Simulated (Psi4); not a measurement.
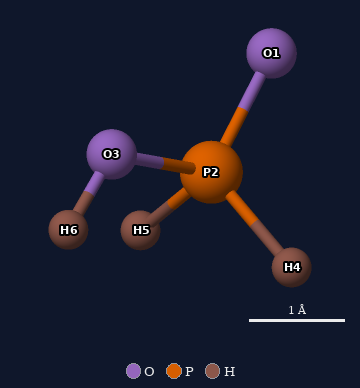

Figure 1. The input geometry (ball-and-stick view, seen at a tilt; atoms are numbered from 1 in the order of the input). Bond lengths as drawn: H–O 0.96 Å, H–P 1.39 Å and O–P 1.45 to 1.60 Å.

**Single-point calculation of PH$_{3}$O$_{2}$**

PH$_{3}$O$_{2}$, SMILES O=[PH2]O, computed with M06-2X/6-31G*, RKS (Psi4 1.11).

The geometry comes from this level: GFN2-xTB.

### Input (h3o2p.dat)
```
memory 1600 MB

molecule mol {
  0 1
  O     -0.54446789    -2.86644997    -1.71692957
  P     -0.30590887    -0.34032078    -0.70193877
  O      1.01187275    -0.34971272     2.01620549
  H     -2.55354912     0.95678723    -0.29600670
  H      1.16439255     1.32932784    -2.09855976
  H      1.22766058     1.27036839     2.79721040
  units bohr
  symmetry c1
}

set reference rks
set puream true
set scf_type pk
set dft_radial_points 75
set dft_spherical_points 302

energy('m06-2x/6-31G*')
```

Machine: 1 thread of Intel Xeon (Sapphire Rapids), 16 GiB of memory available, shared host.

Run as:
```bash
psi4 -i h3o2p.dat -o h3o2p.out -n 1
```

### What the program printed
```
Psi4 1.11 release

   => Loading Basis Set <=

    Name: 6-31G*
    Role: ORBITAL
    Keyword: BASIS

         ---------------------------------------------------------
                                   SCF
                              RKS Reference
                        1 Threads,   1525 MiB Core
         ---------------------------------------------------------

  ==> Geometry <==

    Molecular point group: c1
    Full point group: C1

    Geometry (in Bohr), charge = 0, multiplicity = 1:

       Center              X                  Y                   Z               Mass
    ------------   -----------------  -----------------  -----------------  -----------------
         O           -0.511706812329    -1.981443973241    -1.466138045405    15.994914619570
         P           -0.273147792329     0.544685216759    -0.451147245405    30.973761998420
         O            1.044633827671     0.535293276759     2.266997014595    15.994914619570
         H           -2.520788042329     1.841793226759    -0.045215175405     1.007825032230
         H            1.197153627671     2.214333836759    -1.847768235405     1.007825032230
         H            1.260421657671     2.155374386759     3.048001924595     1.007825032230

  Running in c1 symmetry.

  Rotational constants: A =      0.99113  B =      0.29132  C =      0.24076 [cm^-1]
  Rotational constants: A =  29713.37886  B =   8733.52334  C =   7217.87212 [MHz]
  Nuclear repulsion =  125.548169897646829

  Charge       = 0
  Multiplicity = 1
  Electrons    = 34
  Nalpha       = 17
  Nbeta        = 17

  ==> Algorithm <==

  SCF Algorithm Type is PK.
  DIIS enabled.
  MOM disabled.
  Fractional occupation disabled.
  Guess Type is SAD.
  Energy threshold   = 1.00e-06
  Density threshold  = 1.00e-06
  Integral threshold = 1.00e-12

  ==> Primary Basis <==

  Basis Set: 6-31G*
    Blend: 6-31G*
    Number of shells: 26
    Number of basis functions: 52
    Number of Cartesian functions: 55
    Spherical Harmonics?: true
    Max angular momentum: 2

  ==> DFT Potential <==

   => LibXC <=

    Version 7.1.2

   => Composite Functional: M06-2X <=

    Deriv               =              1
    GGA                 =           TRUE
    Meta                =           TRUE

    Exchange Hybrid     =           TRUE
    MP2 Hybrid          =          FALSE

   => Exchange Functionals <=

    1.0000   XC_HYB_MGGA_X_M06_2X

   => Exact (HF) Exchange <=

    0.5400               HF

   => Correlation Functionals <=

    1.0000   XC_MGGA_C_M06_2X

   => LibXC Density Thresholds  <==

    XC_MGGA_C_M06_2X:  1.00E-12
    XC_HYB_MGGA_X_M06_2X:  1.00E-15

   => Molecular Quadrature <=

    Radial Scheme          =       TREUTLER
    Pruning Scheme         =           NONE
    Nuclear Scheme         =       TREUTLER

    Blocking Scheme        =         OCTREE
    BS radius alpha        =              1
    Pruning alpha          =              1
    Radial Points          =             75
    Spherical Points       =            302
    Total Points           =         130219
    Total Blocks           =           1025
    Max Points             =            256
    Max Functions          =             52
    Weights Tolerance      =       1.00E-15

  ==> Integral Setup <==

  Using in-core PK algorithm.
   Calculation information:
      Number of atoms:                   6
      Number of AO shells:              26
      Number of primitives:             69
      Number of atomic orbitals:        55
      Number of basis functions:        52

      Integral cutoff                 1.00e-12
      Number of threads:                 1

  Performing in-core PK
  Using 1900262 doubles for integral storage.
  We computed 60272 shell quartets total.
  Whereas there are 61776 unique shell quartets.

  ==> DiskJK: Disk-Based J/K Matrices <==

    J tasked:                  Yes
    K tasked:                  Yes
    wK tasked:                  No
    Memory [MiB]:              696
    Schwarz Cutoff:          1E-12

  Cached 100.0% of DFT collocation blocks in 0.437 [GiB].

  Minimum eigenvalue in the overlap matrix is 1.5896349676E-02.
  Reciprocal condition number of the overlap matrix is 3.9334187979E-03.
    Using symmetric orthogonalization.

  ==> Pre-Iterations <==

  SCF Guess: Superposition of Atomic Densities via on-the-fly atomic UHF (no occupation information).

   -------------------------
    Irrep   Nso     Nmo
   -------------------------
     A         52      52
   -------------------------
    Total      52      52
   -------------------------

  ==> Iterations <==

                        Total Energy        Delta E     RMS |[F,P]|

   @RKS iter SAD:  -493.30449697436956   -4.93304e+02   0.00000e+00
   @RKS iter   1:  -493.27927939758416    2.52176e-02   1.40298e-02 DIIS/ADIIS
   @RKS iter   2:  -493.06197248746037    2.17307e-01   2.02038e-02 DIIS/ADIIS
   @RKS iter   3:  -493.49261966923029   -4.30647e-01   1.94231e-03 DIIS/ADIIS
   @RKS iter   4:  -493.49571433400740   -3.09466e-03   9.15261e-04 DIIS/ADIIS
   @RKS iter   5:  -493.49654061371308   -8.26280e-04   1.01430e-04 DIIS/ADIIS
   @RKS iter   6:  -493.49655475653634   -1.41428e-05   2.56882e-05 DIIS
   @RKS iter   7:  -493.49655568687200   -9.30336e-07   2.44080e-06 DIIS
   @RKS iter   8:  -493.49655570277537   -1.59034e-08   6.91303e-07 DIIS
  Energy and wave function converged.

  ==> Post-Iterations <==

   Electrons on quadrature grid:
      Ntotal   =   34.0000056100 ; deviation = 5.610e-06

    Orbital Energies [Eh]
    ---------------------

    Doubly Occupied:

       1A    -78.136316     2A    -19.675921     3A    -19.591882
       4A     -6.946170     5A     -5.061505     6A     -5.059680
       7A     -5.059568     8A     -1.192290     9A     -1.091712
      10A     -0.733534    11A     -0.635165    12A     -0.553212
      13A     -0.490756    14A     -0.450074    15A     -0.425231
      16A     -0.373989    17A     -0.355202

    Virtual:

      18A      0.072366    19A      0.102752    20A      0.137723
      21A      0.153592    22A      0.187192    23A      0.290483
      24A      0.335902    25A      0.386112    26A      0.471609
      27A      0.659456    28A      0.662449    29A      0.702120
      30A      0.775357    31A      0.894824    32A      0.940259
      33A      1.009271    34A      1.045707    35A      1.112893
      36A      1.176542    37A      1.188363    38A      1.229066
      39A      1.234916    40A      1.362463    41A      1.454185
      42A      1.614003    43A      1.770091    44A      1.846523
      45A      1.888142    46A      1.913883    47A      1.999655
      48A      2.165732    49A      2.202917    50A      2.472573
      51A      2.632292    52A      2.904119

    Final Occupation by Irrep:
              A
    DOCC [    17 ]
    NA   [    17 ]
    NB   [    17 ]

  @RKS Final Energy:  -493.49655570277537

   => Energetics <=

    Nuclear Repulsion Energy =            125.5481698976468294
    One-Electron Energy =                -930.1712657899481655
    Two-Electron Energy =                 330.9827932496866083
    DFT Exchange-Correlation Energy =     -19.8562530601606468
    Empirical Dispersion Energy =           0.0000000000000000
    VV10 Nonlocal Energy =                  0.0000000000000000
    Total Energy =                       -493.4965557027753675

Computation Completed

Properties will be evaluated at   0.000000,   0.000000,   0.000000 [a0]

Properties computed using the SCF density matrix

 Multipole Moments:

 ------------------------------------------------------------------------------------
     Multipole            Electronic (a.u.)      Nuclear  (a.u.)        Total (a.u.)
 ------------------------------------------------------------------------------------

 L = 1.  Multiply by 2.5417464519 to convert [e a0] to [Debye]
 Dipole X            :         -0.0384385            0.1029865            0.0645480
 Dipole Y            :         -0.8850777            2.8125741            1.9274965
 Dipole Z            :         -0.2626119            0.7946816            0.5320697
 Magnitude           :                                                    2.0006267

 ------------------------------------------------------------------------------------

	total time  =          4 seconds =       0.07 minutes

    Psi4 run time: 0:00:04.48
```

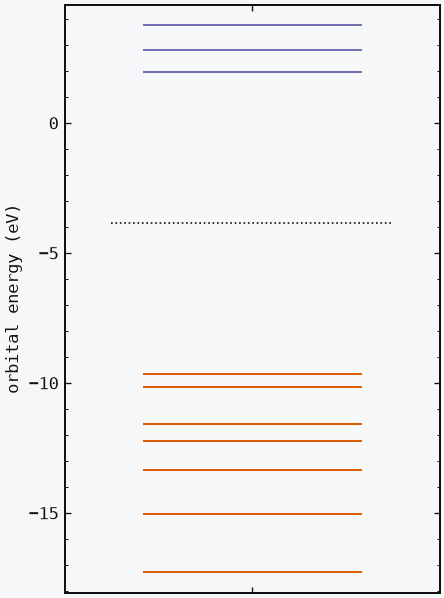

Figure 2. Orbital energies near the frontier; the dotted line parts filled from empty levels, and levels within 0.02 eV of each other stand side by side. Highest filled −9.67 eV, lowest empty 1.97 eV, 11.64 eV apart.

### Key numbers

- outcome: converged
- total energy: −493.496556 hartree
- basis functions: 52
- HOMO: −9.67 eV
- LUMO: 1.97 eV
- dipole moment: 5.09 D
- wall time: 5.7 s
- peak memory: 0.67 GiB
